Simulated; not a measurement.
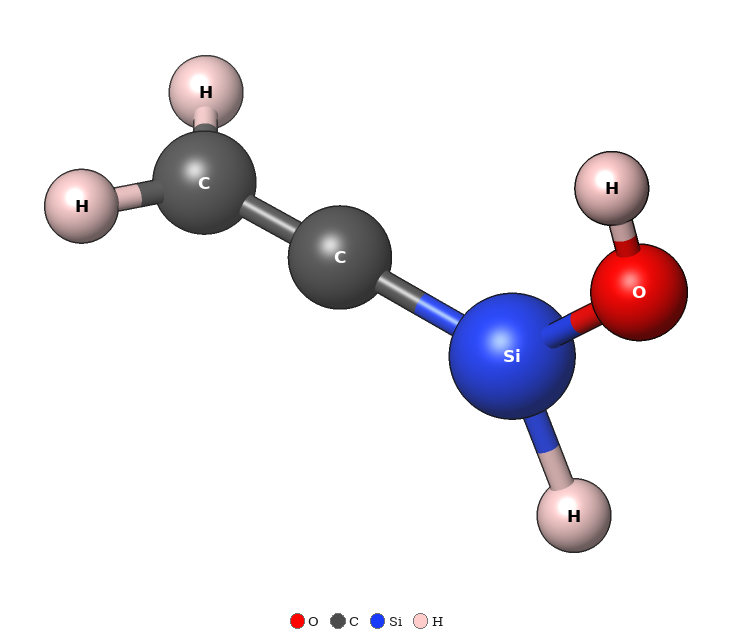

Computed geometry: PBE0-D4/def2-TZVP optimisation. No frequency run is at hand to confirm it as a minimum. Level of theory: RKS PBE0-D4/def2-TZVPP.

Predict the main results.

The species is C2H4OSi.
- HOMO energy (Kohn–Sham orbital): −5.83 eV
- LUMO energy (Kohn–Sham orbital): −1.03 eV
- HOMO–LUMO gap: 4.80 eV
- dispersion correction: −11.9 kJ/mol

Time and hardware: the PBE0-D4/def2-TZVPP run behind this (8 atoms in its input) took 2.4 s of wall time on 2 threads of Arm Neoverse V2. The host was shared, and the program was a development build.
